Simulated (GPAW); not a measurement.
# STM contrast on B/W(100), part 2 of 2

Aim: Tersoff-Hamann images of B/W(100) at several biases.

GPAW 26.7.0; GPAW, PAW setups; slab in vacuum, relaxation (the session's first sound run).

So far. Step 2 (Relaxation): The relaxation lowered the energy of the cell by 0.849 eV (energies extrapolated to zero smearing; the optimiser's log prints free energies). The largest force left on a free atom is 0.0051 eV/Å.

**3. Plane waves, PBE (continued)**

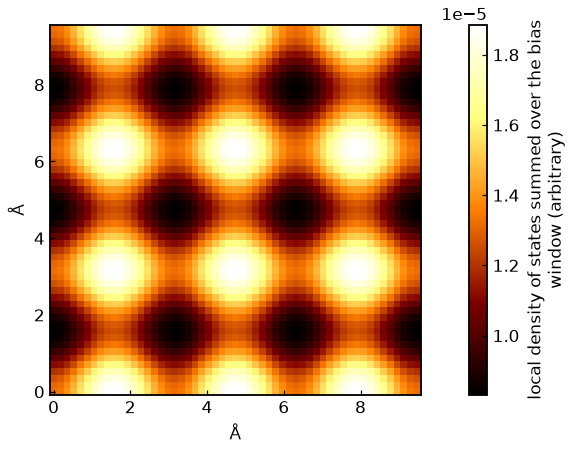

Local density of states summed over the bias window over a1 and a2. Sample bias -1 V, constant height 3.0 Å over the top atom. The cell is repeated, with its origin at the lower left corner.

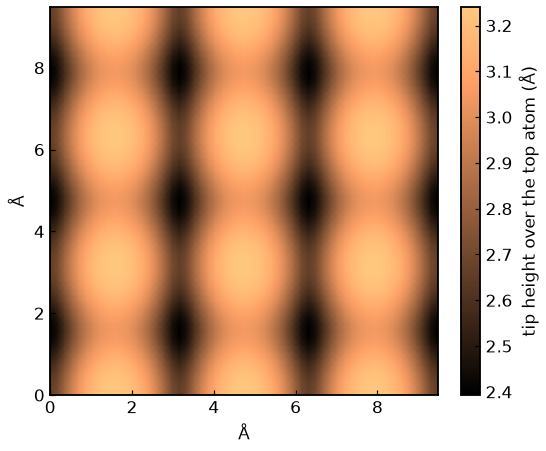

Tip height over the top atom over a1 and a2. Sample bias 1.5 V, constant current at the mean current 3.0 Å over the top atom. The cell is repeated, with its origin at the lower left corner.

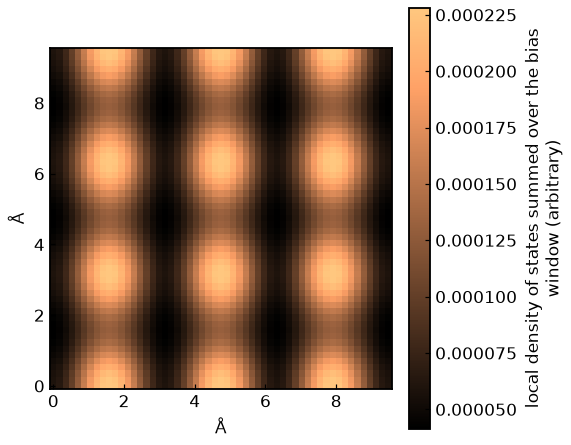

Local density of states summed over the bias window over a1 and a2. Sample bias 1.5 V, constant height 3.0 Å over the top atom. The cell is repeated, with its origin at the lower left corner.

Force by atom:

```csv
atom,x (eV/Å),y (eV/Å),z (eV/Å),size
W1,0.00,0.00,1.30,1.30
W2,0.00,0.00,-1.35,1.35
W3,0.00,0.00,0.05,0.05
W4,0.00,0.00,0.00,0.00
W5,0.00,0.00,0.00,0.00
B6,0.00,0.00,0.01,0.01
```

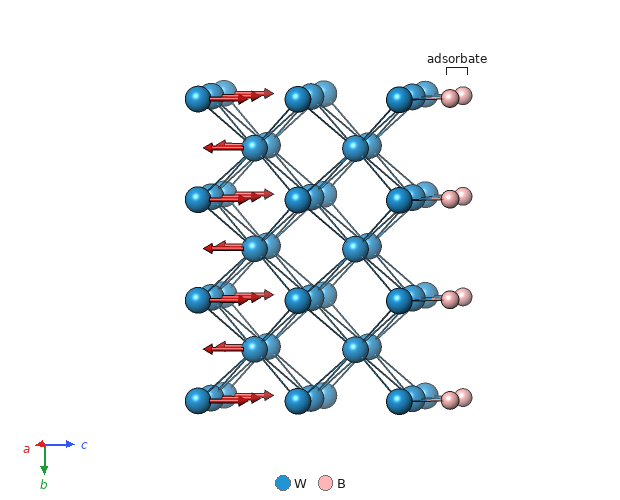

Force as arrows, the longest 1.35 eV/Å. 2×3×1 cells are drawn. Some periodic images of atoms are drawn too.

The potential is flat to 4.0e-5 eV/Å where it is read, so the vacuum is wide enough.

**4. A changed run**

One more run, with changed settings.

run.py

```python
import json
import numpy as np
from ase import Atoms
from gpaw import GPAW, PW

slab = Atoms(
    ['W', 'W', 'W', 'W', 'W', 'B'],
    positions=[
        [0.00000, 0.00000, 9.00000],
        [1.58000, 1.58000, 10.58000],
        [0.00000, 0.00000, 12.16000],
        [1.58000, 1.58000, 13.77674],
        [0.00000, -0.00000, 15.36997],
        [1.58000, 0.00000, 16.76973]],
    cell=[[3.16, 0.0, 0.0], [0.0, 3.16, 0.0], [0.0, 0.0, 26.20552]],
    pbc=[True, True, False])

slab.calc = GPAW(mode=PW(500), xc='PBE', kpts={'size': (10, 10, 1), 'gamma': True},
                 occupations={'name': 'fermi-dirac', 'width': 0.1}, nbands='200%',
                 convergence={'density': 1e-05}, maxiter=75,
                 poissonsolver={'dipolelayer': 'xy'},
                 symmetry={'tolerance': 1e-3}, txt='slab.txt')
result = {}
energy = slab.get_potential_energy()
fermi = slab.calc.get_fermi_level()
v = slab.calc.get_electrostatic_potential().mean((0, 1)) - fermi
n = slab.calc.get_pseudo_density().mean((0, 1))
L = slab.cell[2, 2]
z = np.arange(len(v)) * L / len(v)
low, high = slab.positions[:, 2].min(), slab.positions[:, 2].max()
below, above = np.interp([low - 1.0, high + 1.0], z, v)
slopes = [np.interp(x, z, np.gradient(v, z)) for x in (low - 1.0, high + 1.0)]
eps = np.array([[slab.calc.get_eigenvalues(k, s) for k in range(len(slab.calc.get_ibz_k_points()))]
                for s in range(slab.calc.get_number_of_spins())]) - fermi
top, bottom = eps[eps < 0].max(), eps[eps > 0].min()
dipole = slab.get_dipole_moment()[2]
print(f'energy {energy:.4f} eV, Fermi level {fermi:.4f} eV, dipole {dipole:.5f} e A')
print(f'potential 1.0 A off the faces, from the Fermi level: lower {below:.4f} eV, upper {above:.4f} eV')
print(f'slope of the potential there: lower {slopes[0]:.5f}, upper {slopes[1]:.5f} eV/A')
print(f'nearest levels on the mesh: {top:.4f} and {bottom:.4f} eV')
print('magnetic moment', round(slab.get_magnetic_moment(), 3))
result.update(energy=energy, fermi=fermi, dipole=dipole, below=below, above=above, slopes=slopes, edges=[top, bottom],
              z=z.tolist(), v=v.tolist(), n=n.tolist(), positions=slab.positions.tolist(),
              forces=slab.get_forces(apply_constraint=False).tolist(), moments=slab.get_magnetic_moments().tolist())
json.dump(result, open('result.json', 'w'))
```

Launch:

```
> OMP_NUM_THREADS=1 OPENBLAS_NUM_THREADS=1 python run.py
```

What it wrote:

```text
energy -58.2049 eV, Fermi level 1.5310 eV, dipole -0.04643 e A
potential 1.0 A off the faces, from the Fermi level: lower -0.4467 eV, upper 3.9291 eV
slope of the potential there: lower -10.57386, upper 3.35421 eV/A
nearest levels on the mesh: -0.0001 and 0.0001 eV
magnetic moment 0.0
```

Run time: 7.4 min. Hardware: 1 thread of Intel Xeon Platinum 8488C (Sapphire Rapids), shared host; peak memory 0.55 GiB.

The run finished. A setting was moved off its sound value on purpose, so it serves as a test and not as the result.

The fault put into the input: the potential probed 1 A off the face (probe = 1.0).

**5. Summary of results**

```yaml
work_function_upper_and_lower_face: 5.105 and 4.260 eV
dipole_along_the_normal: -0.0464 e Å
corrugation_at_minus_2_v: 0.254 Å
corrugation_at_minus_1_v: 0.310 Å
corrugation_at_1p5_v: 0.851 Å
```

In words: The corrugation at constant current is largest at 1.5 V, where the tip height varies by 0.85 Å over the cell. Negative sample bias images filled states, positive bias empty ones. The two faces differ by 0.84 eV, the step that the slab's dipole makes (e p/(ε0 A) gives 0.84 eV), so the dipole layer is needed. The images are of Tersoff-Hamann type: an s-wave tip, no tip-sample forces, heights closer than in a microscope. The cell of 9.99 Å² holds one B, started on one chosen site; other sites and coverages weren't tried. The in-plane lattice was kept as typed, which isn't the functional's own and leaves some strain; spin-orbit coupling and temperature are left out.

[Logs are printed without paths, hosts, clocks, repeated set-up lines and the standing remarks that a program may print on its own settings, such as how far it seeks lower states.]

[Hosts, paths, dates, database ids (printed as entryN), source tags and the programs' standing remarks are cut or masked in the printed files.]
